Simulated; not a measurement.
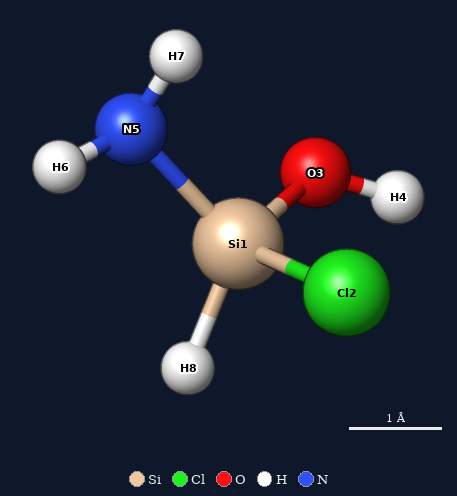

Figure 1. The starting structure (ball-and-stick view, seen at a tilt; atoms are numbered from 1 in the order of the input).

## SiNH$_{4}$ClO: molecular dynamics (part 1 of 2)

- system: SiNH$_{4}$ClO
- method: RKS PBE/def2-SVP

It belongs to a series of runs on one base structure; here: dynamics from the last frame of an earlier run. Figures and captions count atoms from 1; the log counts them from 0 in places.

### Input file
```yaml
crystal:
  periodic: [false, false, false]
  atoms:
    - { symbol: Si, position_ang: [0.077833, -0.076456, -0.182766] }
    - { symbol: Cl, position_ang: [0.04488, -0.107627, 2.016494] }
    - { symbol: O, position_ang: [1.611778, -0.015068, -0.896068] }
    - { symbol: H, position_ang: [2.375355, -0.545067, -0.581501] }
    - { symbol: "N", position_ang: [-0.637211, 1.467333, -0.713369] }
    - { symbol: H, position_ang: [-1.690283, 1.471152, -0.575663] }
    - { symbol: H, position_ang: [-0.120898, 2.240529, -0.306024] }
    - { symbol: H, position_ang: [-0.767917, -1.284179, -0.358075] }
basis:
  gaussian: { orbitals: def2-SVP }
hamiltonian:
  xc: pbe
md:
  timestep: 0.5
  n_steps: 100
  ensemble: nvt_langevin
  temperature: 300.0
  initial_velocities: maxwell_boltzmann
  seed: 718729
  friction: 0.005
```

Run as:
```bash
dft run input.yaml --threads 1 --pin off --max-ram 2048MiB --backend cpu --events-out ev --progress --plain --runs-dir out
```

### Output
```
Engine: dft, aarch64-unknown-linux-gnu
Functional definition: PBE
  parameter kappa = 0.804
  parameter beta = 0.06672455060314922
  exchange = pbe_x(kappa = kappa, mu = beta*pi^2/3)
  correlation = pbe_c(beta = beta)
938 factors; their error is unknown
mean field evaluation 1: about -23971.8095 eV, gradient 7.7e1 eV
mean field evaluation 2: about -23915.3328 eV, gradient 1.7e2 eV
mean field evaluation 4: about -23982.7228 eV, gradient 1.2e1 eV
mean field evaluation 8: about -23983.0369 eV, gradient 6.1e-2 eV
mean field evaluation 16: about -23982.9760 eV, gradient 1.2e-5 eV
mean field -23982.97597658 eV, -881.3581108945 hartree, gradient 1.2e-5 eV, S^2 0.000000; 0 other end points of the search recorded, 0 dependent functions left out
the calculation of the forces begins
reference -23982.97600720 eV, -881.3581120197 hartree; 25, 25 occupied and 59, 59 virtual orbitals, 938 factors
md step     0: t =     0.00 fs  T =   262.5 K  F+E_penalty+E_count = -23982.97597658 eV  E_kin = 0.271446 eV  (26 SCF iters)
these checks for a lower state are left out or cut short: starts, cluster_reference, orbital_swaps, neighbouring_geometries, increment
938 factors; their error is unknown
mean field -23982.94448377 eV, -881.3569535548 hartree, gradient 2.4e-5 eV, S^2 0.000000; 0 other end points of the search recorded, 0 dependent functions left out
the calculation of the forces begins
reference -23982.94451451 eV, -881.3569546845 hartree; 25, 25 occupied and 59, 59 virtual orbitals, 938 factors
md step     1: t =     0.50 fs  T =   230.4 K  F+E_penalty+E_count = -23982.94448377 eV  E_kin = 0.238228 eV  (28 SCF iters)
[... from here on the SCF iterations and repeated set-up lines of each step are left out, up to the last step ...]
md step     2: t =     1.00 fs  T =   214.1 K  F+E_penalty+E_count = -23982.91644204 eV  E_kin = 0.221390 eV  (28 SCF iters)
md step     3: t =     1.50 fs  T =   202.9 K  F+E_penalty+E_count = -23982.90050037 eV  E_kin = 0.209789 eV  (28 SCF iters)
md step     4: t =     2.00 fs  T =   192.1 K  F+E_penalty+E_count = -23982.90118107 eV  E_kin = 0.198667 eV  (28 SCF iters)
md step     5: t =     2.50 fs  T =   205.0 K  F+E_penalty+E_count = -23982.91746210 eV  E_kin = 0.211989 eV  (29 SCF iters)
md step     6: t =     3.00 fs  T =   246.0 K  F+E_penalty+E_count = -23982.94366421 eV  E_kin = 0.254422 eV  (29 SCF iters)
md step     7: t =     3.50 fs  T =   259.7 K  F+E_penalty+E_count = -23982.96852262 eV  E_kin = 0.268541 eV  (28 SCF iters)
md step     8: t =     4.00 fs  T =   266.0 K  F+E_penalty+E_count = -23982.98303870 eV  E_kin = 0.275024 eV  (28 SCF iters)
md step     9: t =     4.50 fs  T =   258.8 K  F+E_penalty+E_count = -23982.98211108 eV  E_kin = 0.267654 eV  (28 SCF iters)
md step    10: t =     5.00 fs  T =   254.7 K  F+E_penalty+E_count = -23982.96753739 eV  E_kin = 0.263403 eV  (28 SCF iters)
md step    11: t =     5.50 fs  T =   243.0 K  F+E_penalty+E_count = -23982.94983301 eV  E_kin = 0.251275 eV  (28 SCF iters)
md step    12: t =     6.00 fs  T =   239.5 K  F+E_penalty+E_count = -23982.93975292 eV  E_kin = 0.247704 eV  (28 SCF iters)
md step    13: t =     6.50 fs  T =   240.7 K  F+E_penalty+E_count = -23982.94439854 eV  E_kin = 0.248915 eV  (29 SCF iters)
md step    14: t =     7.00 fs  T =   257.0 K  F+E_penalty+E_count = -23982.96367635 eV  E_kin = 0.265807 eV  (29 SCF iters)
md step    15: t =     7.50 fs  T =   285.1 K  F+E_penalty+E_count = -23982.98709272 eV  E_kin = 0.294776 eV  (28 SCF iters)
md step    16: t =     8.00 fs  T =   302.6 K  F+E_penalty+E_count = -23983.00191592 eV  E_kin = 0.312862 eV  (29 SCF iters)
md step    17: t =     8.50 fs  T =   288.6 K  F+E_penalty+E_count = -23983.00276961 eV  E_kin = 0.298459 eV  (29 SCF iters)
md step    18: t =     9.00 fs  T =   282.5 K  F+E_penalty+E_count = -23982.99161068 eV  E_kin = 0.292150 eV  (27 SCF iters)
md step    19: t =     9.50 fs  T =   268.2 K  F+E_penalty+E_count = -23982.97280280 eV  E_kin = 0.277368 eV  (30 SCF iters)
md step    20: t =    10.00 fs  T =   240.3 K  F+E_penalty+E_count = -23982.95495790 eV  E_kin = 0.248539 eV  (30 SCF iters)
md step    21: t =    10.50 fs  T =   229.3 K  F+E_penalty+E_count = -23982.94667828 eV  E_kin = 0.237070 eV  (29 SCF iters)
md step    22: t =    11.00 fs  T =   232.9 K  F+E_penalty+E_count = -23982.95349256 eV  E_kin = 0.240847 eV  (30 SCF iters)
md step    23: t =    11.50 fs  T =   234.9 K  F+E_penalty+E_count = -23982.97680693 eV  E_kin = 0.242892 eV  (28 SCF iters)
md step    24: t =    12.00 fs  T =   273.7 K  F+E_penalty+E_count = -23983.01165570 eV  E_kin = 0.283068 eV  (29 SCF iters)
md step    25: t =    12.50 fs  T =   321.1 K  F+E_penalty+E_count = -23983.04927740 eV  E_kin = 0.332045 eV  (30 SCF iters)
md step    26: t =    13.00 fs  T =   338.3 K  F+E_penalty+E_count = -23983.07830102 eV  E_kin = 0.349798 eV  (29 SCF iters)
md step    27: t =    13.50 fs  T =   346.1 K  F+E_penalty+E_count = -23983.08952766 eV  E_kin = 0.357935 eV  (28 SCF iters)
md step    28: t =    14.00 fs  T =   328.8 K  F+E_penalty+E_count = -23983.08133532 eV  E_kin = 0.339960 eV  (28 SCF iters)
md step    29: t =    14.50 fs  T =   306.6 K  F+E_penalty+E_count = -23983.06089700 eV  E_kin = 0.317033 eV  (28 SCF iters)
md step    30: t =    15.00 fs  T =   280.1 K  F+E_penalty+E_count = -23983.04007882 eV  E_kin = 0.289678 eV  (28 SCF iters)
md step    31: t =    15.50 fs  T =   261.9 K  F+E_penalty+E_count = -23983.03149525 eV  E_kin = 0.270847 eV  (28 SCF iters)
md step    32: t =    16.00 fs  T =   266.5 K  F+E_penalty+E_count = -23983.04028270 eV  E_kin = 0.275545 eV  (28 SCF iters)
md step    33: t =    16.50 fs  T =   283.9 K  F+E_penalty+E_count = -23983.06159954 eV  E_kin = 0.293533 eV  (28 SCF iters)
md step    34: t =    17.00 fs  T =   297.6 K  F+E_penalty+E_count = -23983.08092474 eV  E_kin = 0.307722 eV  (28 SCF iters)
md step    35: t =    17.50 fs  T =   300.5 K  F+E_penalty+E_count = -23983.08651924 eV  E_kin = 0.310733 eV  (29 SCF iters)
md step    36: t =    18.00 fs  T =   299.3 K  F+E_penalty+E_count = -23983.07562613 eV  E_kin = 0.309494 eV  (28 SCF iters)
md step    37: t =    18.50 fs  T =   285.1 K  F+E_penalty+E_count = -23983.05099505 eV  E_kin = 0.294836 eV  (28 SCF iters)
md step    38: t =    19.00 fs  T =   264.9 K  F+E_penalty+E_count = -23983.02068365 eV  E_kin = 0.273888 eV  (28 SCF iters)
md step    39: t =    19.50 fs  T =   234.5 K  F+E_penalty+E_count = -23982.99672887 eV  E_kin = 0.242528 eV  (28 SCF iters)
md step    40: t =    20.00 fs  T =   211.2 K  F+E_penalty+E_count = -23982.98587515 eV  E_kin = 0.218358 eV  (29 SCF iters)
md step    41: t =    20.50 fs  T =   212.7 K  F+E_penalty+E_count = -23982.98909622 eV  E_kin = 0.219909 eV  (29 SCF iters)
md step    42: t =    21.00 fs  T =   231.9 K  F+E_penalty+E_count = -23983.00573261 eV  E_kin = 0.239851 eV  (29 SCF iters)
md step    43: t =    21.50 fs  T =   248.6 K  F+E_penalty+E_count = -23983.02803054 eV  E_kin = 0.257077 eV  (29 SCF iters)
md step    44: t =    22.00 fs  T =   264.4 K  F+E_penalty+E_count = -23983.04590608 eV  E_kin = 0.273399 eV  (28 SCF iters)
md step    45: t =    22.50 fs  T =   263.7 K  F+E_penalty+E_count = -23983.04945079 eV  E_kin = 0.272672 eV  (28 SCF iters)
md step    46: t =    23.00 fs  T =   237.8 K  F+E_penalty+E_count = -23983.03324707 eV  E_kin = 0.245921 eV  (28 SCF iters)
md step    47: t =    23.50 fs  T =   207.5 K  F+E_penalty+E_count = -23983.00288958 eV  E_kin = 0.214585 eV  (28 SCF iters)
md step    48: t =    24.00 fs  T =   173.9 K  F+E_penalty+E_count = -23982.97269492 eV  E_kin = 0.179832 eV  (28 SCF iters)
md step    49: t =    24.50 fs  T =   140.1 K  F+E_penalty+E_count = -23982.95765760 eV  E_kin = 0.144859 eV  (28 SCF iters)
md step    50: t =    25.00 fs  T =   147.4 K  F+E_penalty+E_count = -23982.96706849 eV  E_kin = 0.152431 eV  (28 SCF iters)
md step    51: t =    25.50 fs  T =   179.4 K  F+E_penalty+E_count = -23982.99667838 eV  E_kin = 0.185488 eV  (29 SCF iters)
md step    52: t =    26.00 fs  T =   217.6 K  F+E_penalty+E_count = -23983.03197813 eV  E_kin = 0.225037 eV  (28 SCF iters)
md step    53: t =    26.50 fs  T =   235.8 K  F+E_penalty+E_count = -23983.05716438 eV  E_kin = 0.243821 eV  (29 SCF iters)
md step    54: t =    27.00 fs  T =   246.5 K  F+E_penalty+E_count = -23983.06336326 eV  E_kin = 0.254950 eV  (28 SCF iters)
md step    55: t =    27.50 fs  T =   246.9 K  F+E_penalty+E_count = -23983.05228531 eV  E_kin = 0.255362 eV  (29 SCF iters)
md step    56: t =    28.00 fs  T =   242.9 K  F+E_penalty+E_count = -23983.03232601 eV  E_kin = 0.251137 eV  (28 SCF iters)
md step    57: t =    28.50 fs  T =   232.4 K  F+E_penalty+E_count = -23983.01379485 eV  E_kin = 0.240304 eV  (28 SCF iters)
md step    58: t =    29.00 fs  T =   248.3 K  F+E_penalty+E_count = -23983.00723381 eV  E_kin = 0.256765 eV  (28 SCF iters)
md step    59: t =    29.50 fs  T =   252.2 K  F+E_penalty+E_count = -23983.01681536 eV  E_kin = 0.260841 eV  (28 SCF iters)
md step    60: t =    30.00 fs  T =   280.2 K  F+E_penalty+E_count = -23983.04195576 eV  E_kin = 0.289799 eV  (28 SCF iters)
md step    61: t =    30.50 fs  T =   323.0 K  F+E_penalty+E_count = -23983.07543809 eV  E_kin = 0.334055 eV  (29 SCF iters)
md step    62: t =    31.00 fs  T =   345.5 K  F+E_penalty+E_count = -23983.10566118 eV  E_kin = 0.357319 eV  (29 SCF iters)
md step    63: t =    31.50 fs  T =   364.6 K  F+E_penalty+E_count = -23983.12247008 eV  E_kin = 0.377049 eV  (28 SCF iters)
md step    64: t =    32.00 fs  T =   377.9 K  F+E_penalty+E_count = -23983.11934718 eV  E_kin = 0.390731 eV  (28 SCF iters)
md step    65: t =    32.50 fs  T =   344.3 K  F+E_penalty+E_count = -23983.09645770 eV  E_kin = 0.356039 eV  (28 SCF iters)
md step    66: t =    33.00 fs  T =   321.9 K  F+E_penalty+E_count = -23983.06435094 eV  E_kin = 0.332838 eV  (28 SCF iters)
md step    67: t =    33.50 fs  T =   308.0 K  F+E_penalty+E_count = -23983.03969070 eV  E_kin = 0.318506 eV  (28 SCF iters)
md step    68: t =    34.00 fs  T =   315.9 K  F+E_penalty+E_count = -23983.03741379 eV  E_kin = 0.326651 eV  (28 SCF iters)
md step    69: t =    34.50 fs  T =   330.8 K  F+E_penalty+E_count = -23983.06204100 eV  E_kin = 0.342045 eV  (28 SCF iters)
md step    70: t =    35.00 fs  T =   381.1 K  F+E_penalty+E_count = -23983.10389557 eV  E_kin = 0.394075 eV  (28 SCF iters)
md step    71: t =    35.50 fs  T =   410.8 K  F+E_penalty+E_count = -23983.14388229 eV  E_kin = 0.424824 eV  (28 SCF iters)
md step    72: t =    36.00 fs  T =   437.4 K  F+E_penalty+E_count = -23983.16428943 eV  E_kin = 0.452302 eV  (28 SCF iters)
md step    73: t =    36.50 fs  T =   426.7 K  F+E_penalty+E_count = -23983.15675727 eV  E_kin = 0.441271 eV  (28 SCF iters)
md step    74: t =    37.00 fs  T =   401.8 K  F+E_penalty+E_count = -23983.12559912 eV  E_kin = 0.415520 eV  (28 SCF iters)
md step    75: t =    37.50 fs  T =   375.6 K  F+E_penalty+E_count = -23983.08207091 eV  E_kin = 0.388415 eV  (29 SCF iters)
md step    76: t =    38.00 fs  T =   329.9 K  F+E_penalty+E_count = -23983.04291579 eV  E_kin = 0.341151 eV  (28 SCF iters)
md step    77: t =    38.50 fs  T =   310.9 K  F+E_penalty+E_count = -23983.02270393 eV  E_kin = 0.321489 eV  (27 SCF iters)
md step    78: t =    39.00 fs  T =   317.0 K  F+E_penalty+E_count = -23983.02466314 eV  E_kin = 0.327825 eV  (28 SCF iters)
md step    79: t =    39.50 fs  T =   341.5 K  F+E_penalty+E_count = -23983.04559878 eV  E_kin = 0.353094 eV  (28 SCF iters)
md step    80: t =    40.00 fs  T =   379.6 K  F+E_penalty+E_count = -23983.07494397 eV  E_kin = 0.392531 eV  (28 SCF iters)
md step    81: t =    40.50 fs  T =   408.0 K  F+E_penalty+E_count = -23983.09916964 eV  E_kin = 0.421855 eV  (28 SCF iters)
md step    82: t =    41.00 fs  T =   415.8 K  F+E_penalty+E_count = -23983.10590076 eV  E_kin = 0.429919 eV  (28 SCF iters)
md step    83: t =    41.50 fs  T =   404.9 K  F+E_penalty+E_count = -23983.09106829 eV  E_kin = 0.418694 eV  (27 SCF iters)
md step    84: t =    42.00 fs  T =   366.7 K  F+E_penalty+E_count = -23983.06119121 eV  E_kin = 0.379247 eV  (27 SCF iters)
md step    85: t =    42.50 fs  T =   337.4 K  F+E_penalty+E_count = -23983.02703760 eV  E_kin = 0.348882 eV  (28 SCF iters)
md step    86: t =    43.00 fs  T =   318.2 K  F+E_penalty+E_count = -23983.00283832 eV  E_kin = 0.329055 eV  (27 SCF iters)
md step    87: t =    43.50 fs  T =   319.4 K  F+E_penalty+E_count = -23983.00180293 eV  E_kin = 0.330328 eV  (28 SCF iters)
md step    88: t =    44.00 fs  T =   337.8 K  F+E_penalty+E_count = -23983.02619276 eV  E_kin = 0.349268 eV  (29 SCF iters)
md step    89: t =    44.50 fs  T =   382.4 K  F+E_penalty+E_count = -23983.06515284 eV  E_kin = 0.395457 eV  (29 SCF iters)
md step    90: t =    45.00 fs  T =   420.3 K  F+E_penalty+E_count = -23983.09910794 eV  E_kin = 0.434622 eV  (29 SCF iters)
md step    91: t =    45.50 fs  T =   429.3 K  F+E_penalty+E_count = -23983.11447811 eV  E_kin = 0.443980 eV  (29 SCF iters)
md step    92: t =    46.00 fs  T =   427.9 K  F+E_penalty+E_count = -23983.10815535 eV  E_kin = 0.442477 eV  (29 SCF iters)
md step    93: t =    46.50 fs  T =   403.0 K  F+E_penalty+E_count = -23983.08509242 eV  E_kin = 0.416705 eV  (29 SCF iters)
md step    94: t =    47.00 fs  T =   362.8 K  F+E_penalty+E_count = -23983.05795343 eV  E_kin = 0.375197 eV  (29 SCF iters)
md step    95: t =    47.50 fs  T =   350.1 K  F+E_penalty+E_count = -23983.04031298 eV  E_kin = 0.361990 eV  (27 SCF iters)
md step    96: t =    48.00 fs  T =   367.6 K  F+E_penalty+E_count = -23983.04099925 eV  E_kin = 0.380112 eV  (27 SCF iters)
md step    97: t =    48.50 fs  T =   403.5 K  F+E_penalty+E_count = -23983.06175235 eV  E_kin = 0.417214 eV  (27 SCF iters)
md step    98: t =    49.00 fs  T =   455.5 K  F+E_penalty+E_count = -23983.09642645 eV  E_kin = 0.471053 eV  (28 SCF iters)
md step    99: t =    49.50 fs  T =   478.1 K  F+E_penalty+E_count = -23983.13238741 eV  E_kin = 0.494439 eV  (27 SCF iters)
these checks for a lower state are left out or cut short: starts, cluster_reference, orbital_swaps, neighbouring_geometries, increment
938 factors; their error is unknown
mean field -23983.15828676 eV, -881.3648106700 hartree, gradient 2.0e-5 eV, S^2 0.000000; 0 other end points of the search recorded, 0 dependent functions left out
the calculation of the forces begins
reference -23983.15831800 eV, -881.3648118181 hartree; 25, 25 occupied and 59, 59 virtual orbitals, 938 factors
938 factors; their error is unknown
mean field evaluation 832: about -23983.1583 eV, gradient 5.9e-5 eV
mean field -23983.15828676 eV, -881.3648106700 hartree, gradient 1.9e-5 eV, S^2 0.000000; 1 other end points of the search recorded, 0 dependent functions left out
the calculation of the forces begins
reference -23983.15831800 eV, -881.3648118181 hartree; 25, 25 occupied and 59, 59 virtual orbitals, 938 factors
md step   100: t =    50.00 fs  T =   486.5 K  F+E_penalty+E_count = -23983.15828676 eV  E_kin = 0.503117 eV  (27 SCF iters)
```

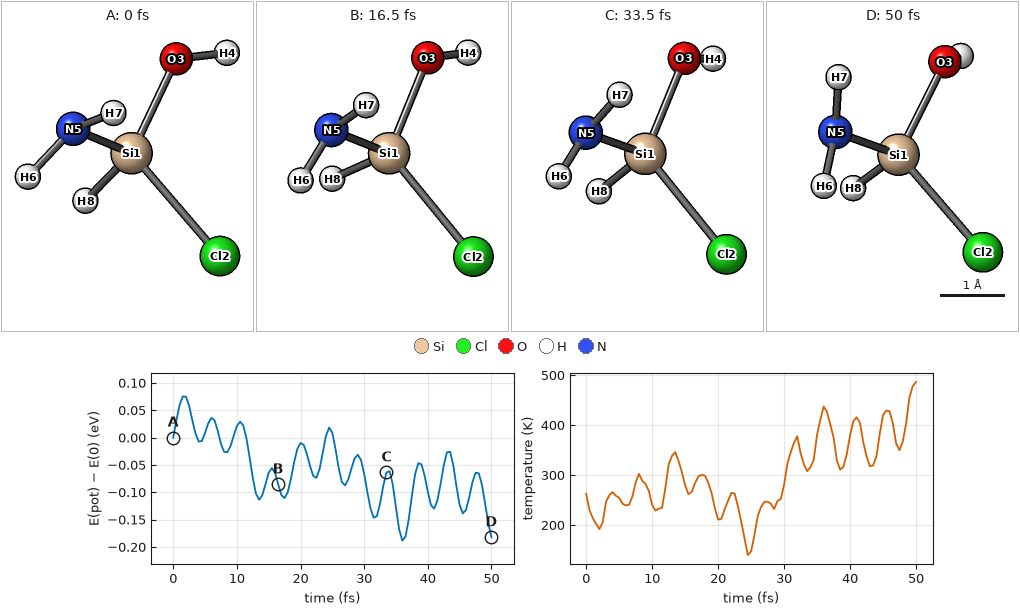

Figure 2. Frames of the molecular dynamics (ball-and-stick, seen at a tilt) above the curves, on which the letters mark them. The trajectory kept here has 101 frames over 50 fs. The temperature starts at 262 K, ranges from 140 to 487 K and averages 344 K over the second half. The potential energy ends 0.182 eV below its first value. After an unweighted best fit of the last frame on the first, the root-mean-square displacement is 0.39 Å, and H7 has moved furthest (0.70 Å).

```
Total energy: -23983.15831800 eV, -881.3648118181 hartree
Atom 0 at     0.115749    -0.023562    -0.165988 Å, force     0.340162     1.385451    -0.989422 eV/Å
Atom 1 at     0.166853    -0.325683     1.894266 Å, force     0.086776     0.065635     0.214692 eV/Å
Atom 2 at     1.642107     0.151573    -0.895847 Å, force    -1.234850     1.098608     0.717729 eV/Å
Atom 3 at     2.098157    -0.653269    -1.119111 Å, force     0.443879    -0.985970    -0.198286 eV/Å
Atom 4 at    -0.783400     1.465841    -0.545505 Å, force    -0.441301    -1.169911     1.170882 eV/Å
Atom 5 at    -1.556830     1.666954     0.145706 Å, force     0.975878     0.001677    -0.895383 eV/Å
Atom 6 at    -0.366970     2.318711    -0.934979 Å, force     0.081535    -0.265184     0.150457 eV/Å
Atom 7 at    -0.483053    -1.290394    -0.649314 Å, force    -0.252079    -0.130306    -0.170670 eV/Å
Dipole moment:    -0.029955     0.039547    -0.198961 e Å
```

The PBE/def2-SVP dynamics run behind this (8 atoms in its input) took 3.8 min on one thread of Arm Neoverse V1, with a peak memory of 0.11 GiB. The host was shared with other jobs. The program was a development build.
